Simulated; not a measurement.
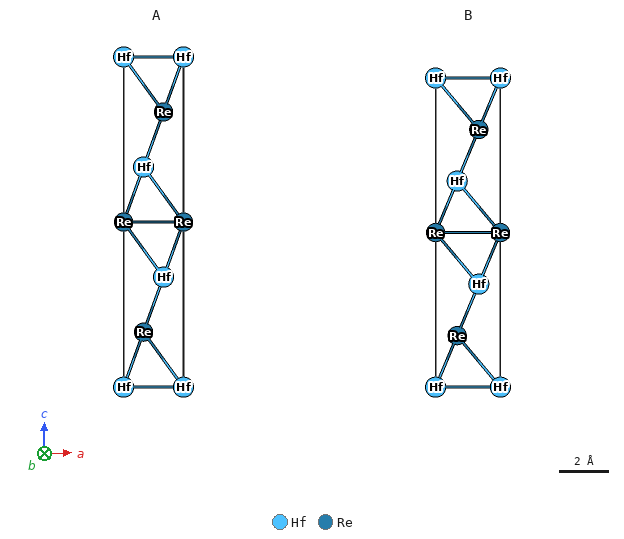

Two geometries of a crystal of HfRe (built on the CuPt (L1_1)_166 type) (coarse preliminary run), drawn at one scale. One is the start of a relaxation, the other its converged end. Style: ball-and-stick. Shown: the conventional cell (3 times the calculation's cell), along the b axis. Lengths and directions refer to the drawn axes.

All numbers below come from DFT PBE, scalar-relativistic, plane waves, PAW. Set-up: plane-wave cutoff 420 eV; k-point mesh 6 × 6 × 6; occupations gaussian; smearing width 0.1 eV; no spin polarisation; cell and atoms relaxed; force threshold 0.04 eV/Å; at most 70 steps.

Which of the two is the end point?

Answer. Structure B is the relaxed one. Case: CuPt (L1_1) type (R-3m, No. 166). No atom moves by more than 0.005 Å relative to the cell. The drawn cell changes as follows: a = b 2.879 → 3.116 Å (+8.3 %), c 13.754 → 12.875 Å (−6.4 %); the volume changes by +9.7 %. Near-neighbour distances that change, for instance: Re–Re 2.879 → 3.116 Å, Hf–Hf 2.879 → 3.116 Å, Hf–Re 2.831 → 2.800 Å. The space group stays R-3m (No. 166). Over 4 accepted moves (5 points after the start) the energy falls by 189 meV per atom. All forces vanish by symmetry, so only the cell relaxes. Pressure: 19.35 GPa at the start and −0.04 GPa at the end. The SCF was repeated once at an unchanged geometry on a basis and grid sized afresh for the cell, which shifted the energy by 1.5 meV per atom at most.

Cost: the PBE cell relaxation behind this (2 atoms in its input) took 13 s on one thread of Arm Neoverse V1, with a peak memory of 0.34 GiB. Command: `dft run input.yaml --threads 1 --pin off --max-ram 2560MiB --backend cpu --events-out ev --progress --plain --runs-dir out`. The host was shared with other jobs. The program was a development build.
